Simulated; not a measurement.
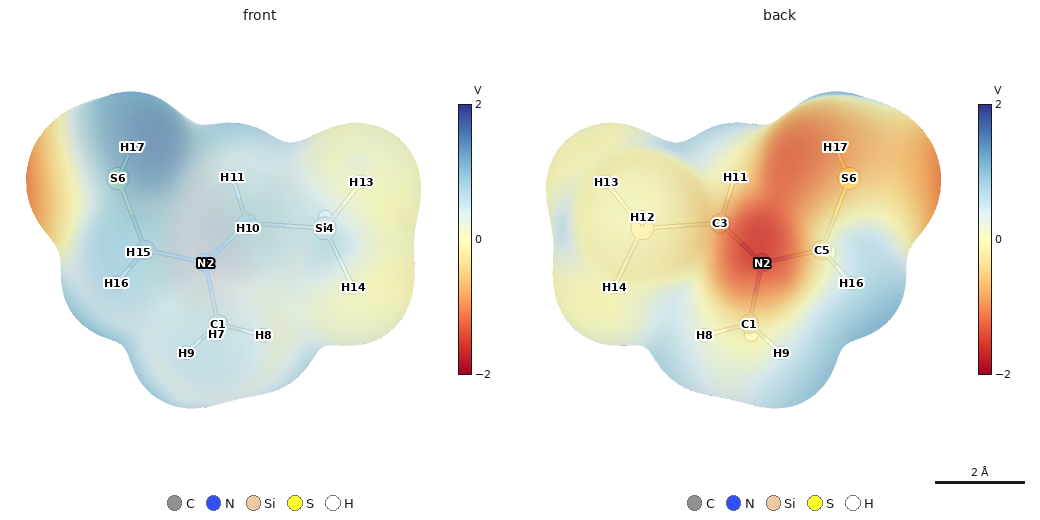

Figure. C₃H₁₁NSSi. The electrostatic potential painted on the density surface at 0.002 e/bohr³, seen from the front and from behind; red is negative and blue positive.

The calculation used RKS LDA/6-31G* in the program.

```json
{"atom": "C", "x (Å)": "-1.5379", "y (Å)": "-0.2803", "z (Å)": "-0.5629"}
{"atom": "N", "x (Å)": "-0.2840", "y (Å)": "0.4052", "z (Å)": "-0.3897"}
{"atom": "C", "x (Å)": "0.6385", "y (Å)": "-0.3386", "z (Å)": "0.4315"}
{"atom": "Si", "x (Å)": "1.2470", "y (Å)": "-1.9501", "z (Å)": "-0.3345"}
{"atom": "C", "x (Å)": "-0.5293", "y (Å)": "1.7220", "z (Å)": "0.1323"}
{"atom": "S", "x (Å)": "0.9196", "y (Å)": "2.8223", "z (Å)": "0.1213"}
{"atom": "H", "x (Å)": "-2.0786", "y (Å)": "-0.4487", "z (Å)": "0.4060"}
{"atom": "H", "x (Å)": "-1.3724", "y (Å)": "-1.2691", "z (Å)": "-1.0294"}
{"atom": "H", "x (Å)": "-2.2010", "y (Å)": "0.3047", "z (Å)": "-1.2280"}
{"atom": "H", "x (Å)": "0.2297", "y (Å)": "-0.5333", "z (Å)": "1.4626"}
{"atom": "H", "x (Å)": "1.5482", "y (Å)": "0.2845", "z (Å)": "0.5670"}
{"atom": "H", "x (Å)": "1.8927", "y (Å)": "-1.6877", "z (Å)": "-1.6629"}
{"atom": "H", "x (Å)": "2.2578", "y (Å)": "-2.5537", "z (Å)": "0.5998"}
{"atom": "H", "x (Å)": "0.1473", "y (Å)": "-2.9573", "z (Å)": "-0.5294"}
{"atom": "H", "x (Å)": "-0.9455", "y (Å)": "1.7033", "z (Å)": "1.1732"}
{"atom": "H", "x (Å)": "-1.2835", "y (Å)": "2.2150", "z (Å)": "-0.5103"}
{"atom": "H", "x (Å)": "1.3323", "y (Å)": "2.5614", "z (Å)": "1.3936"}
```

Question: Which sites attract a positive test charge, and which a negative one?

Answer: A positive charge is drawn to the negative regions and a negative charge to the positive ones. The most negative region (about −1.5 V) lies over N2, the most positive (about +1.3 V) over H17. N2 is a likely acceptor of a hydrogen bond.

The LDA/6-31G* relaxation behind this (17 atoms in its input) took 94 s on 2 threads of Intel Xeon Platinum 8175M (Skylake/Cascade Lake), with a peak memory of 0.22 GiB. Launch command: `dft run input.yaml --threads 2 --pin off --max-ram 3072MiB --backend cpu --events-out ev --progress --plain --runs-dir out`. The host was shared, so the time is rough. The program was a development build.
